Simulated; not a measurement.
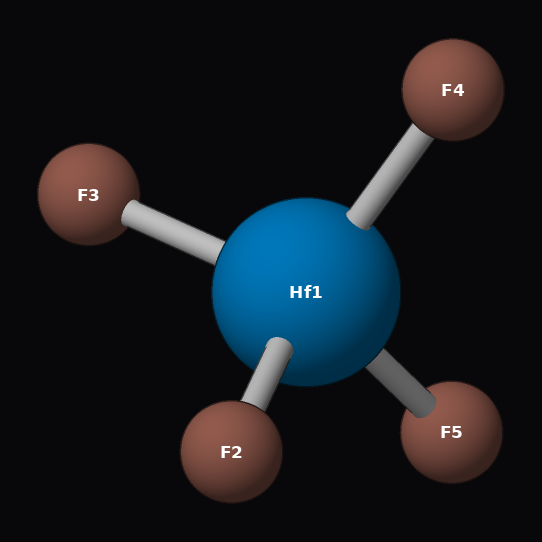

The questions are on Mulliken charges. Charge 0, singlet. The computed structure is the end point of a PBE0-D4/def2-TZVP optimisation. Level of theory: RKS PBE0-D4/def2-TZVP, core potentials on Hf.

List the Mulliken charges.

| atom | value (e) |
| --- | --- |
| Hf1 | 1.69 |
| F2 | −0.42 |
| F3 | −0.42 |
| F4 | −0.42 |
| F5 | −0.42 |

Mulliken values depend strongly on the basis set and can even reverse the polarity of a bond.

The PBE0-D4/def2-TZVP relaxation behind this (5 atoms in its input) needed 4.8 s on 8 threads of Arm Neoverse V2. The host was shared with other jobs. The program was a development build.
